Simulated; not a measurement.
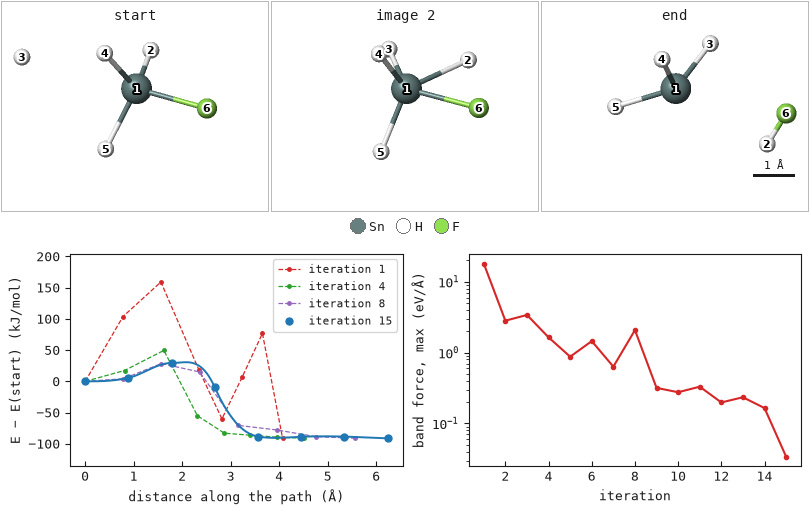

A nudged-elastic-band calculation for SnH4F (multiplicity 2), made up at the start of SnH3F and H. Images are numbered from 0 (start) to 7 (end). The plot follows the band through its iterations. The picture is a ball-and-stick view, seen at a tilt.

Method: UKS PBE/def2-SVP. Set-up: 6 movable images; no climbing image; force threshold 0.05 eV/Å; iteration limit 60; starting path through a guess of the saddle point.

> How did the profile develop, and is the result final?

The run is converged, with reservations. The band converged in 15 iterations. The largest component of the band force went from 18 to 0.034 eV/Å. No image climbed, so unless symmetry puts the highest image on the saddle point, the true maximum along this path can be higher. The first iteration put the highest image at 159.1 kJ/mol. Forward barrier 29.5 kJ/mol, backward barrier 120.4 kJ/mol, with image 2 at the top; the reaction energy is −91.0 kJ/mol.

Limits of the set-up: the start holds two separate molecules, 3.2 Å apart at their closest, whose relative position is a soft coordinate and is computed without a dispersion correction.

The run took 3.1 min on 1 thread of Arm Neoverse V1, on a shared host, peak memory 0.12 GiB.
